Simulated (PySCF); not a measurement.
C₂H₈ClNOSi₂ (SMILES CC(=O)N[SiH2][SiH2]Cl)

Input file:

```
{"job": {"kind": "nmr", "xc": "PBE0", "basis": "pcSseg-1", "pop": false}, "charge": 0, "multiplicity": 1}
C      2.464000     0.324700     0.530900
C      0.975800     0.213100     0.307800
O      0.178300     0.847900     0.985600
N      0.577200    -0.614300    -0.666700
Si    -1.139600    -0.850500    -1.055700
Si    -2.139300     0.548000     0.489500
Cl    -4.172800     0.312600     0.087900
H      2.658900     1.016500     1.345200
H      2.947000     0.685700    -0.375100
H      2.874700    -0.652600     0.777200
H      1.307200    -1.090700    -1.171800
H     -1.175100    -0.540400    -2.493000
H     -1.284100    -2.310100    -0.952200
H     -2.088500     0.133300     1.888000
H     -1.988100     1.984800     0.280300
```

Launched as:

```sh
OMP_NUM_THREADS=1 python probes_run.py task.json out
```

Geometry: GFN2-xTB, NEB image 0 of 0 to 8.

Level of theory: PBE0/pcSseg-1, SCF density, gas phase, non-relativistic (PySCF).

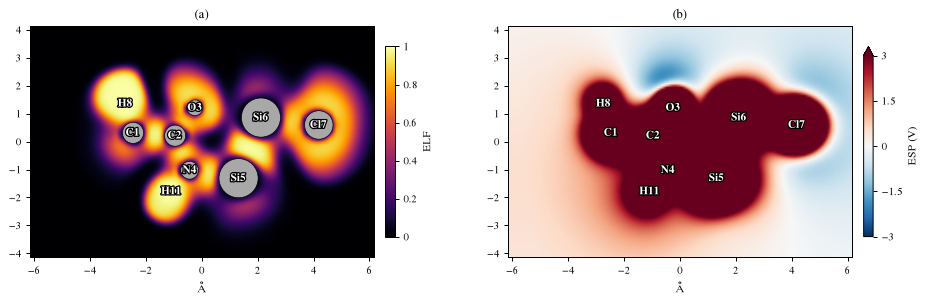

Figure 1. (a) electron localisation function; (b) molecular electrostatic potential on the plane of atoms C2, N4 and H11. Grey discs cover the atomic cores in the ELF map.

### Read the bonding off the picture.

- The plane passes through C, O, N, Si, Cl and H nuclei.
- C–O (1.22 Å): the ELF peaks at about 0.85 between the atoms: a short, multiple covalent bond.
- C–N (1.34 Å): the ELF peaks at about 0.90 between the atoms; localised, covalent bonding.
- C–C (1.51 Å): the ELF peaks at about 0.95 between the atoms (localised, covalent bonding).
- Si–N (1.78 Å): the ELF peaks at about 0.95 between the atoms, as expected for a shared but strongly polarised pair.
- Si–Cl (2.09 Å): the ELF peaks at about 0.90 between the atoms (a shared but strongly polarised pair).
- The ELF also peaks beside Cl7 and O3, away from the bonds: lone-pair regions.
- In this plane, outside the dense part of the molecule, the potential is most negative (−1.9 V) near O3.

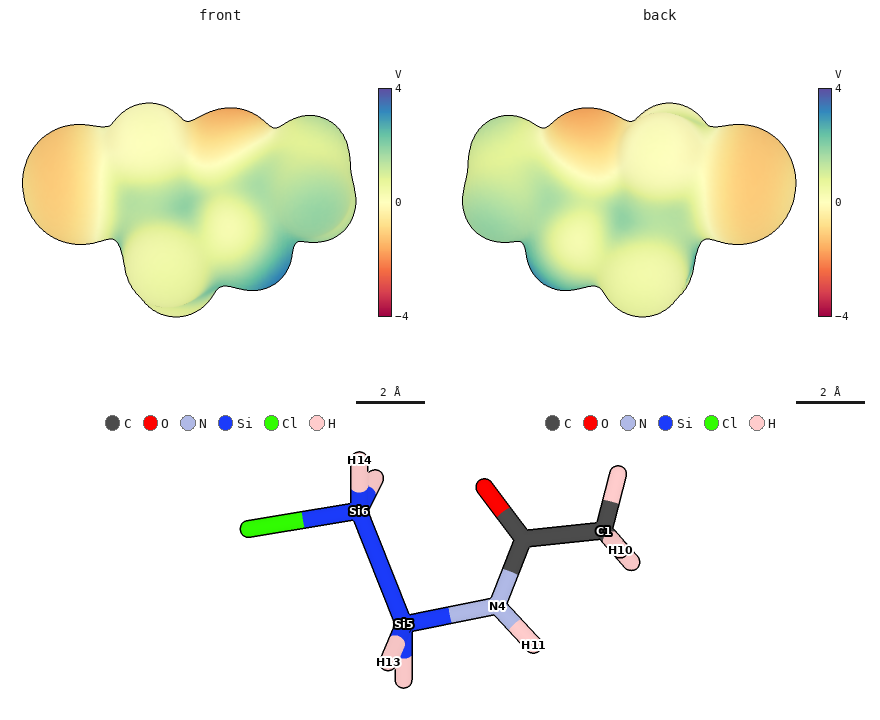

Figure 2. The electrostatic potential painted on the density surface at 0.004 e/bohr³, seen from the front and from behind; red is negative and blue positive. The bare structure is drawn below in the same view.

### Describe the electrostatic potential map.

The most negative region (about −1.6 V) lies over O3, the most positive (about +3.1 V) over H11. O3 is a likely acceptor of a hydrogen bond.

### How polar is the molecule by this calculation?

Its dipole moment is 6.25 D.

The PBE0/pcSseg-1 NMR shielding run behind this (15 atoms in its input) took 30 s on one thread of Arm Neoverse V1, with a peak memory of 0.82 GiB. The host was shared with other jobs, which can slow a run.
